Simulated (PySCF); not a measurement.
C$_{6}$H$_{12}$BFS

The calculation's input:

```
{"job": {"kind": "nmr", "xc": "PBE0", "basis": "pcSseg-1"}, "charge": 0, "multiplicity": 1}
B     -2.213200     1.288708     0.973937
C     -1.079969     1.158276    -0.062113
C     -0.652093    -0.167275    -0.693031
C     -1.315182    -1.471855    -0.342577
F     -0.475744    -2.514905    -0.679758
C      0.279495     0.522415     0.238408
C      0.631563    -0.020332     1.597733
S      1.669912     1.370755    -0.564925
C      2.704348    -0.069699    -0.970581
H     -2.871076     2.254421     0.970566
H     -2.444583     0.450266     1.755444
H     -0.987583     1.981293    -0.765012
H     -0.409343    -0.110154    -1.750144
H     -2.234618    -1.615843    -0.920665
H     -1.523342    -1.572420     0.723240
H      1.136885     0.749735     2.177963
H     -0.251675    -0.334931     2.143946
H      1.300977    -0.874348     1.496883
H      2.077993    -0.860523    -1.371894
H      3.232241    -0.408730    -0.084034
H      3.416072     0.262088    -1.719155
```

Launched as:

```sh
OMP_NUM_THREADS=1 python probes_run.py task.json out
```

Geometry: GFN2-xTB.

The calculation used PySCF 2.14.0, PBE0/pcSseg-1, SCF density, gas phase, non-relativistic.

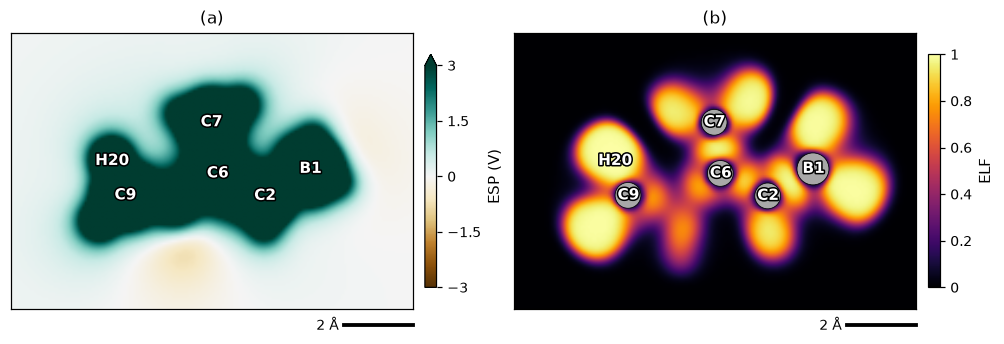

Figure 1. (a) molecular electrostatic potential; (b) ELF on the plane of atoms B1, C2 and C6. Grey discs cover the atomic cores in the ELF map.

Read the bonding off the picture.

Answer. The plane passes through B, C and H nuclei. C–C (1.51 Å): the ELF peaks at about 0.95 between the atoms, as expected for localised, covalent bonding. C–B (1.54 Å): the ELF peaks at about 0.95 between the atoms: a shared electron pair. C–H (1.09 Å): the ELF climbs to about 1 towards the hydrogen, as it does in any bond to H (a covalent bond by its length). C–C (1.53 Å): the ELF peaks at about 0.85 between the atoms (localised, covalent bonding). In this plane, outside the dense part of the molecule, the potential is most negative (−0.7 V) near S8, which lies off the plane.

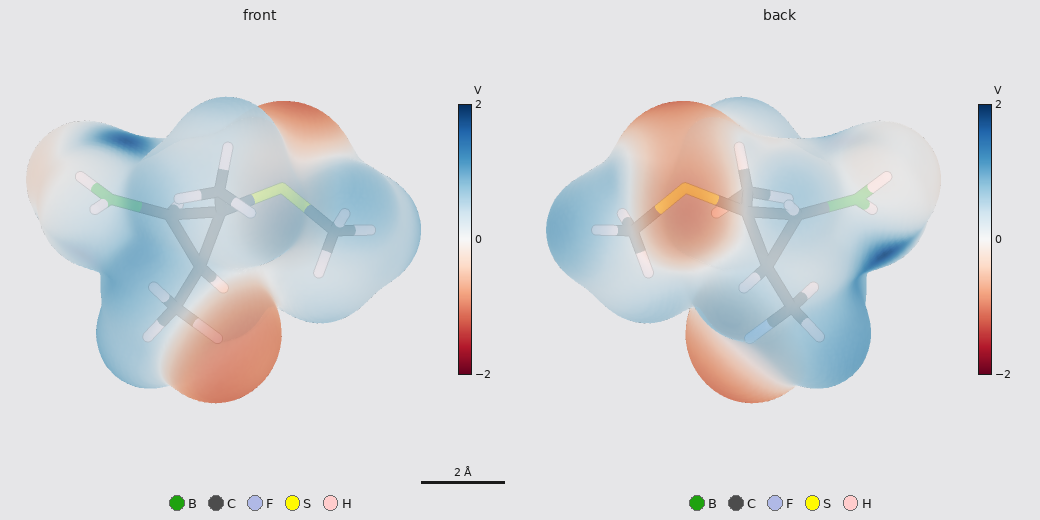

Figure 2. The electrostatic potential painted on the density surface at 0.002 e/bohr³, seen from the front and from behind; the colour scale runs from red (negative) to blue (positive).

Where is the surface potential most negative and most positive?

Answer. The most negative region (about −1.0 V, or −23 kcal/mol for a unit charge) lies over F5 and S8, the most positive (about +1.6 V, or +37 kcal/mol for a unit charge) over B1.

How polar is the molecule by this calculation?

Answer. Its dipole moment is 0.57 D.

Run time: the PBE0/pcSseg-1 NMR shielding run behind this (21 atoms in its input) needed 1.9 min (wall time) on one thread of Arm Neoverse N1, with a peak memory of 0.99 GiB. The host was shared with other jobs.
